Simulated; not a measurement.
**Run report: C₂H₅AlN, geometry relaxation**

C₂H₅AlN, multiplicity 2, computed with B3LYP/def2-SVP, UKS.

Figures and captions count atoms from 1; the log counts them from 0 in places.

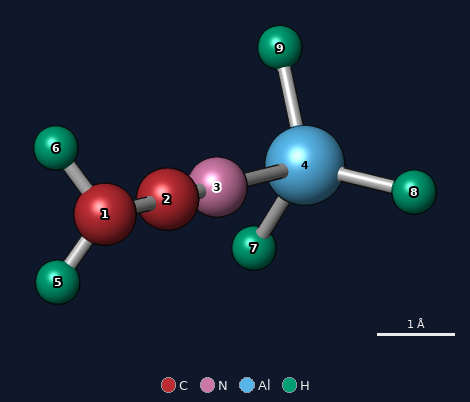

Figure 1. The input geometry (ball-and-stick view, seen at a tilt; atoms are numbered from 1 in the order of the input). Sticks mark near contacts.

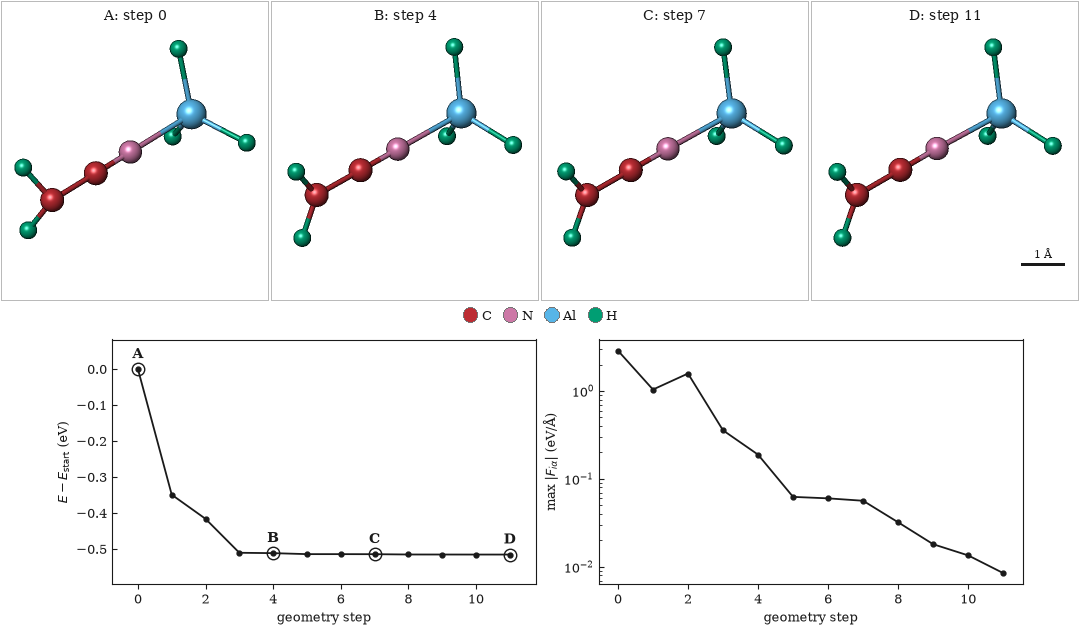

Figure 2. Frames of the relaxation (ball-and-stick view, seen at a tilt) above the curves, on which the letters mark them (the first geometry is step 0 here and step 1 in the log).

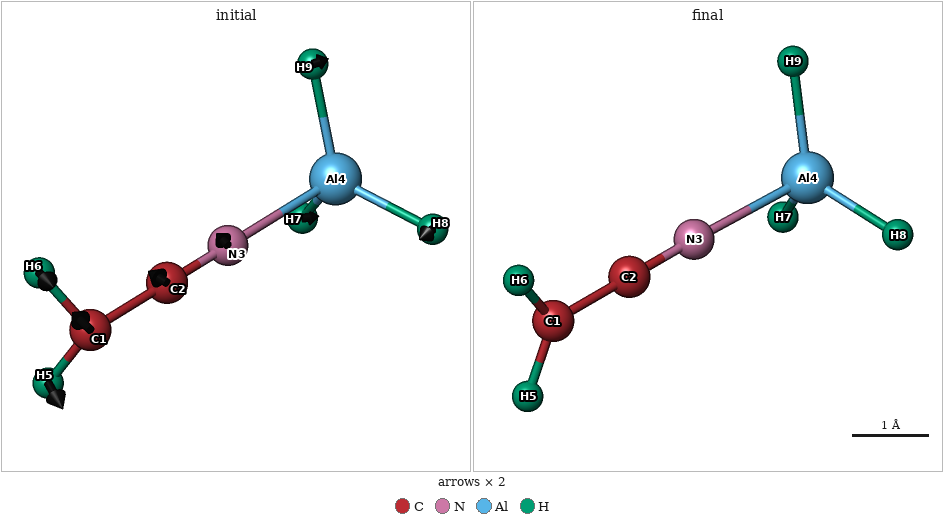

Figure 3. Before (left) and after (right) the relaxation, at one scale (ball-and-stick view, seen at a tilt). The black arrows give the displacements, magnified 2 times. H6 moves most after the best rigid fit: 0.28 Å. By element the largest moves are H 0.28 Å, C 0.26 Å, N 0.15 Å, Al 0.02 Å. Among the contacts that change: C1–C2 1.442 → 1.376 Å, C2–N3 1.143 → 1.171 Å, N3–Al4 2.024 → 2.001 Å, Al4–H8 1.600 → 1.611 Å. Among the angles that change: H5–C1–H6 109.3° → 120.2°, C2–C1–H5 109.7° → 119.9°, N3–Al4–H9 99.2° → 101.5°. Over 11 geometry steps the energy falls by 0.515 eV. The largest force component goes from 2.9 to 0.0085 eV/Å. (Atoms are counted from 1 in the order of the input.)

The input that produced these results follows, with the program's output.

### Input file
```yaml
crystal:
  periodic: [false, false, false]
  atoms:
    - {symbol: C, position_ang: [-0.999500, 1.544300, -1.216600]}
    - {symbol: C, position_ang: [-0.344500, 0.533500, -0.424400]}
    - {symbol: "N", position_ang: [0.175300, -0.267700, 0.204000]}
    - {symbol: Al, position_ang: [1.099600, -1.682300, 1.317900]}
    - {symbol: H, position_ang: [-1.738400, 1.077100, -1.869700]}
    - {symbol: H, position_ang: [-0.261100, 2.069000, -1.825000]}
    - {symbol: H, position_ang: [0.538100, -2.991100, 0.588600]}
    - {symbol: H, position_ang: [0.491000, -1.317100, 2.752000]}
    - {symbol: H, position_ang: [2.621300, -1.275300, 1.036200]}
basis:
  gaussian:
    orbitals: def2-SVP
magnetization:
  spin_polarized: true
  initial_magnetization: 1
hamiltonian:
  xc: {name: B3LYP}
relax: {}
```

Run as:
```bash
dft run input.yaml --threads 1 --pin off --max-ram 3480MiB --events-out events.jsonl --progress --plain --runs-dir runs
```

### What the program printed
```
The last accepted step is kept in runs//last_step.txt (removed where the run ends without a failure and the disk answers)
Functional definition: B3LYP
  name "B3LYP"
  parameter a0 = 0.2
  parameter ax = 0.72
  parameter ac = 0.81
  exchange = (1 - a0 - ax)*slater_x + ax*b88_x + a0*exact_x
  correlation = (1 - ac)*vwn_rpa_c + ac*lyp_c
933 factors; integrals over basis functions are off by at most 2.4e-4 eV
mean field evaluation 1: about -10231.9400 eV, gradient 2.8e1 eV
mean field evaluation 2: about -10226.8300 eV, gradient 4.5e1 eV
mean field evaluation 4: about -10235.6198 eV, gradient 2.7e0 eV
mean field evaluation 8: about -10235.7145 eV, gradient 1.8e-1 eV
mean field evaluation 16: about -10235.7149 eV, gradient 3.1e-4 eV
mean field -10235.71486179 eV, -376.1555831541 hartree, gradient 2.2e-5 eV, S^2 0.762068; 1 other end points of the search recorded, 0 dependent functions left out
the calculation of the forces begins
reference -10235.71514408 eV, -376.1555935281 hartree; 19, 18 occupied and 66, 67 virtual orbitals, 933 factors
relax step   1: F+E_penalty+E_count = -10235.71486179 eV  Δ(F+E_penalty+E_count) = +0.000e0 eV  max|allowed force component| = 2.878e0 eV/Å  Δτ_max = 0.0000 Å  (47 SCF iters, accepted)
these checks for a lower state are left out or cut short: starts, cluster_reference, orbital_swaps, neighbouring_geometries, increment
933 factors; integrals over basis functions are off by at most 3.2e-4 eV
mean field -10236.06373579 eV, -376.1684040369 hartree, gradient 2.4e-5 eV, S^2 0.765460; 0 other end points of the search recorded, 0 dependent functions left out
[... from here on the field's lines of each further geometry are left out, up to the last ...]
relax step   2: F+E_penalty+E_count = -10236.06373579 eV  Δ(F+E_penalty+E_count) = -3.489e-1 eV  max|allowed force component| = 1.039e0 eV/Å  Δτ_max = 0.1555 Å  (35 SCF iters, accepted)
relax step   3: F+E_penalty+E_count = -10236.13071710 eV  Δ(F+E_penalty+E_count) = -6.698e-2 eV  max|allowed force component| = 1.581e0 eV/Å  Δτ_max = 0.2000 Å  (36 SCF iters, accepted)
relax step   4: F+E_penalty+E_count = -10236.22501759 eV  Δ(F+E_penalty+E_count) = -9.430e-2 eV  max|allowed force component| = 3.573e-1 eV/Å  Δτ_max = 0.1040 Å  (36 SCF iters, accepted)
relax step   5: F+E_penalty+E_count = -10236.22603871 eV  Δ(F+E_penalty+E_count) = -1.021e-3 eV  max|allowed force component| = 1.891e-1 eV/Å  Δτ_max = 0.0374 Å  (36 SCF iters, accepted)
relax step   6: F+E_penalty+E_count = -10236.22878010 eV  Δ(F+E_penalty+E_count) = -2.741e-3 eV  max|allowed force component| = 6.258e-2 eV/Å  Δτ_max = 0.0306 Å  (37 SCF iters, accepted)
relax step   7: F+E_penalty+E_count = -10236.22881282 eV  Δ(F+E_penalty+E_count) = -3.272e-5 eV  max|allowed force component| = 6.022e-2 eV/Å  Δτ_max = 0.0036 Å  (25 SCF iters, accepted)
relax step   8: F+E_penalty+E_count = -10236.22894975 eV  Δ(F+E_penalty+E_count) = -1.369e-4 eV  max|allowed force component| = 5.654e-2 eV/Å  Δτ_max = 0.0069 Å  (29 SCF iters, accepted)
relax step   9: F+E_penalty+E_count = -10236.22979423 eV  Δ(F+E_penalty+E_count) = -8.445e-4 eV  max|allowed force component| = 3.217e-2 eV/Å  Δτ_max = 0.0200 Å  (35 SCF iters, accepted)
relax step  10: F+E_penalty+E_count = -10236.22987785 eV  Δ(F+E_penalty+E_count) = -8.362e-5 eV  max|allowed force component| = 1.812e-2 eV/Å  Δτ_max = 0.0033 Å  (29 SCF iters, accepted)
relax step  11: F+E_penalty+E_count = -10236.22995238 eV  Δ(F+E_penalty+E_count) = -7.453e-5 eV  max|allowed force component| = 1.352e-2 eV/Å  Δτ_max = 0.0112 Å  (29 SCF iters, accepted)
the calculation of the forces begins
reference -10236.23025610 eV, -376.1745235457 hartree; 19, 18 occupied and 66, 67 virtual orbitals, 933 factors
relax step  12: F+E_penalty+E_count = -10236.22997320 eV  Δ(F+E_penalty+E_count) = -2.082e-5 eV  max|allowed force component| = 8.511e-3 eV/Å  Δτ_max = 0.0049 Å  (29 SCF iters, accepted)
933 factors; integrals over basis functions are off by at most 3.4e-4 eV
mean field evaluation 96: about -10236.2300 eV, gradient 1.7e-5 eV
mean field -10236.22997320 eV, -376.1745131493 hartree, gradient 1.7e-5 eV, S^2 0.766725; 1 other end points of the search recorded, 0 dependent functions left out
the calculation of the forces begins
reference -10236.23025610 eV, -376.1745235457 hartree; 19, 18 occupied and 66, 67 virtual orbitals, 933 factors
Total energy: -10236.23025610 eV, -376.1745235457 hartree
Atom 0 at    -0.886894     1.376026    -1.384666 Å, force     0.000877     0.001184    -0.000799 eV/Å
Atom 1 at    -0.271474     0.445156    -0.580272 Å, force     0.002398    -0.005486    -0.000018 eV/Å
Atom 2 at     0.252409    -0.348796     0.103278 Å, force    -0.001052     0.002827     0.004005 eV/Å
Atom 3 at     1.115443    -1.686019     1.316393 Å, force     0.001749    -0.003405    -0.008511 eV/Å
Atom 4 at    -1.908183     1.204287    -1.732590 Å, force     0.000411     0.000762    -0.000114 eV/Å
Atom 5 at    -0.352250     2.283659    -1.674513 Å, force    -0.001672    -0.001015     0.001519 eV/Å
Atom 6 at     0.555503    -3.050196     0.694170 Å, force     0.000918     0.001150     0.000464 eV/Å
Atom 7 at     0.415905    -1.205147     2.685336 Å, force    -0.002975     0.004221     0.003468 eV/Å
Atom 8 at     2.661341    -1.328570     1.135865 Å, force    -0.000654    -0.000237    -0.000013 eV/Å
Dipole moment:    -0.632511     0.966148    -0.850302 e Å
```

### Trajectory as extended XYZ (Å, eV, eV/Å), 12 frames, from step=1 to step=12
```
9
Properties=species:S:1:pos:R:3:forces:R:3 step=1 energy=-10235.71486
C    -0.9995    1.5443   -1.2166    1.5640  -2.3143  -0.3778
C    -0.3445    0.5335   -0.4244   -1.8854   2.8783  -1.6374
N     0.1753   -0.2677    0.2040    1.1194  -1.7781   1.5461
Al    1.0996   -1.6823    1.3179    0.1195   0.0179  -0.1998
H    -1.7384    1.0771   -1.8697   -0.8445   0.3134   0.2536
H    -0.2611    2.0690   -1.8250    0.0195   0.8946   0.2789
H     0.5381   -2.9911    0.5886   -0.0296  -0.0168   0.0417
H     0.4910   -1.3171    2.7520   -0.0502   0.0212   0.0433
H     2.6213   -1.2753    1.0362   -0.0129  -0.0161   0.0514
9
Properties=species:S:1:pos:R:3:forces:R:3 step=2 energy=-10236.06374
C    -0.9451    1.4620   -1.3044    0.6578  -0.8547  -0.8876
C    -0.3183    0.4948   -0.4766   -0.6824   1.0391  -0.7612
N     0.1988   -0.3009    0.2002    0.0698  -0.0943   0.1683
Al    1.1218   -1.6987    1.3325   -0.0168   0.0365  -0.0523
H    -1.8729    1.1470   -1.8615    0.6863   0.4137   0.7711
H    -0.2808    2.2225   -1.8090   -0.7043  -0.5377   0.7451
H     0.5405   -3.0187    0.6381    0.0169  -0.0046   0.0002
H     0.4873   -1.3173    2.7565   -0.0122   0.0186   0.0137
H     2.6504   -1.3004    1.0870   -0.0150  -0.0166   0.0027
9
Properties=species:S:1:pos:R:3:forces:R:3 step=3 energy=-10236.13072
C    -0.8730    1.3565   -1.3806   -0.0585   0.0588  -0.0052
C    -0.3090    0.4885   -0.5244    1.0237  -1.5806   1.5787
N     0.1968   -0.2865    0.2134   -0.2766   0.4608  -0.8385
Al    1.1203   -1.6950    1.3090   -0.1992   0.2007  -0.1720
H    -1.8579    1.1520   -1.7305   -0.9718   0.0068  -0.4845
H    -0.3084    2.2089   -1.6772    0.3735   0.9413  -0.4389
H     0.5658   -3.0374    0.6353   -0.0360   0.0068   0.0531
H     0.4014   -1.1776    2.6422    0.0311  -0.1168   0.2568
H     2.6458   -1.3189    1.0758    0.1138   0.0223   0.0505
9
Properties=species:S:1:pos:R:3:forces:R:3 step=4 energy=-10236.22502
C    -0.8832    1.3707   -1.3940   -0.0616   0.0624  -0.0585
C    -0.2736    0.4521   -0.5705   -0.1816   0.3010  -0.2448
N     0.2428   -0.3253    0.1297    0.2124  -0.3573   0.3138
Al    1.1086   -1.6854    1.3375    0.1904   0.0213  -0.2224
H    -1.9075    1.2083   -1.7360   -0.0234  -0.0491   0.0161
H    -0.3506    2.2702   -1.7087    0.0640   0.0062   0.0184
H     0.5547   -3.0279    0.6674   -0.0274  -0.0229   0.0068
H     0.4312   -1.2474    2.7133   -0.0673   0.0508   0.1280
H     2.6596   -1.3249    1.1242   -0.1056  -0.0124   0.0426
9
Properties=species:S:1:pos:R:3:forces:R:3 step=5 energy=-10236.22604
C    -0.8887    1.3743   -1.3932   -0.0208   0.0064  -0.0011
C    -0.2799    0.4544   -0.5711   -0.0915   0.1524  -0.1077
N     0.2394   -0.3271    0.1269    0.1564  -0.1891   0.1051
Al    1.1205   -1.6835    1.3120    0.0203   0.0026  -0.0253
H    -1.9123    1.2096   -1.7351   -0.0285  -0.0280   0.0020
H    -0.3507    2.2717   -1.7038    0.0409   0.0201   0.0035
H     0.5481   -3.0342    0.6836   -0.0085  -0.0464  -0.0615
H     0.4360   -1.2387    2.6851   -0.0826   0.0615   0.1432
H     2.6694   -1.3361    1.1586    0.0142   0.0205  -0.0582
9
Properties=species:S:1:pos:R:3:forces:R:3 step=6 energy=-10236.22878
C    -0.8895    1.3774   -1.3800    0.0259  -0.0457  -0.0589
C    -0.2772    0.4546   -0.5629    0.0148  -0.0113   0.0447
N     0.2447   -0.3309    0.1328   -0.0309   0.0446  -0.0626
Al    1.1163   -1.6852    1.3195   -0.0155   0.0093   0.0012
H    -1.9061    1.1989   -1.7386   -0.0073   0.0051   0.0321
H    -0.3417    2.2638   -1.7088   -0.0010   0.0096   0.0326
H     0.5491   -3.0325    0.6660    0.0040  -0.0028   0.0093
H     0.4264   -1.2321    2.7026    0.0011  -0.0068   0.0006
H     2.6597   -1.3235    1.1325    0.0090  -0.0020   0.0009
9
Properties=species:S:1:pos:R:3:forces:R:3 step=7 energy=-10236.22881
C    -0.8892    1.3774   -1.3802    0.0250  -0.0452  -0.0573
C    -0.2765    0.4549   -0.5631    0.0122  -0.0101   0.0423
N     0.2454   -0.3305    0.1325   -0.0295   0.0411  -0.0602
Al    1.1174   -1.6844    1.3194   -0.0285   0.0009   0.0005
H    -1.9056    1.1985   -1.7390   -0.0070   0.0048   0.0321
H    -0.3423    2.2647   -1.7081    0.0000   0.0101   0.0315
H     0.5484   -3.0330    0.6695    0.0081  -0.0007   0.0042
H     0.4243   -1.2343    2.7019    0.0072  -0.0003   0.0027
H     2.6601   -1.3228    1.1299    0.0125  -0.0006   0.0044
9
Properties=species:S:1:pos:R:3:forces:R:3 step=8 energy=-10236.22895
C    -0.8902    1.3791   -1.3811    0.0242  -0.0413  -0.0565
C    -0.2768    0.4555   -0.5662    0.0202  -0.0252   0.0521
N     0.2457   -0.3312    0.1276   -0.0239   0.0314  -0.0474
Al    1.1172   -1.6848    1.3185   -0.0280   0.0026   0.0163
H    -1.9070    1.2003   -1.7387   -0.0092   0.0073   0.0278
H    -0.3437    2.2674   -1.7063   -0.0021   0.0136   0.0272
H     0.5510   -3.0378    0.6737    0.0073   0.0132   0.0039
H     0.4238   -1.2327    2.7029    0.0138  -0.0028  -0.0243
H     2.6618   -1.3254    1.1326   -0.0023   0.0014   0.0009
9
Properties=species:S:1:pos:R:3:forces:R:3 step=9 energy=-10236.22979
C    -0.8851    1.3738   -1.3885   -0.0062   0.0190  -0.0025
C    -0.2731    0.4483   -0.5759   -0.0061   0.0011   0.0037
N     0.2472   -0.3410    0.1153    0.0080  -0.0239   0.0005
Al    1.1125   -1.6860    1.3177    0.0322   0.0146   0.0010
H    -1.9097    1.2067   -1.7290    0.0007  -0.0030  -0.0031
H    -0.3462    2.2756   -1.6883   -0.0001  -0.0003  -0.0021
H     0.5581   -3.0465    0.6840   -0.0116  -0.0033  -0.0010
H     0.4203   -1.2172    2.6941   -0.0082  -0.0013   0.0015
H     2.6578   -1.3234    1.1334   -0.0088  -0.0028   0.0020
9
Properties=species:S:1:pos:R:3:forces:R:3 step=10 energy=-10236.22988
C    -0.8858    1.3747   -1.3873   -0.0023   0.0115  -0.0049
C    -0.2731    0.4482   -0.5762   -0.0047  -0.0003   0.0040
N     0.2479   -0.3421    0.1135    0.0089  -0.0181   0.0006
Al    1.1142   -1.6855    1.3167    0.0130   0.0068   0.0059
H    -1.9092    1.2058   -1.7301   -0.0005  -0.0001  -0.0016
H    -0.3470    2.2768   -1.6865   -0.0019   0.0005  -0.0003
H     0.5565   -3.0469    0.6869   -0.0048  -0.0012  -0.0039
H     0.4192   -1.2167    2.6921   -0.0040   0.0024   0.0007
H     2.6592   -1.3240    1.1340   -0.0038  -0.0015  -0.0005
9
Properties=species:S:1:pos:R:3:forces:R:3 step=11 energy=-10236.22995
C    -0.8868    1.3758   -1.3855   -0.0003  -0.0027   0.0007
C    -0.2718    0.4460   -0.5794    0.0087  -0.0133   0.0077
N     0.2519   -0.3471    0.1055   -0.0092   0.0135  -0.0051
Al    1.1153   -1.6857    1.3171    0.0039  -0.0049  -0.0114
H    -1.9085    1.2045   -1.7325    0.0004  -0.0006   0.0010
H    -0.3516    2.2822   -1.6779    0.0012   0.0009   0.0018
H     0.5549   -3.0484    0.6917    0.0010   0.0012   0.0009
H     0.4175   -1.2090    2.6880   -0.0054   0.0060   0.0048
H     2.6610   -1.3280    1.1360   -0.0003  -0.0002  -0.0003
9
Properties=species:S:1:pos:R:3:forces:R:3 step=12 energy=-10236.22997
C    -0.8869    1.3760   -1.3847    0.0009   0.0012  -0.0008
C    -0.2715    0.4452   -0.5803    0.0024  -0.0055   0.0000
N     0.2524   -0.3488    0.1033   -0.0011   0.0028   0.0040
Al    1.1154   -1.6860    1.3164    0.0017  -0.0034  -0.0085
H    -1.9082    1.2043   -1.7326    0.0004   0.0008  -0.0001
H    -0.3523    2.2837   -1.6745   -0.0017  -0.0010   0.0015
H     0.5555   -3.0502    0.6942    0.0009   0.0011   0.0005
H     0.4159   -1.2051    2.6853   -0.0030   0.0042   0.0035
H     2.6613   -1.3286    1.1359   -0.0007  -0.0002   0.0000
```

### Summary

```csv
quantity,value
outcome,converged
total energy,−376.174524 hartree
basis functions,85
largest force,0.009 eV/Å
⟨S²⟩,0.767
SCF solution under orbital rotations,stable
dipole moment,6.89 D
hardware,"1 thread of Arm Neoverse V1, 24 GiB of memory available, shared host"
wall time,63 s
peak memory,0.21 GiB
```
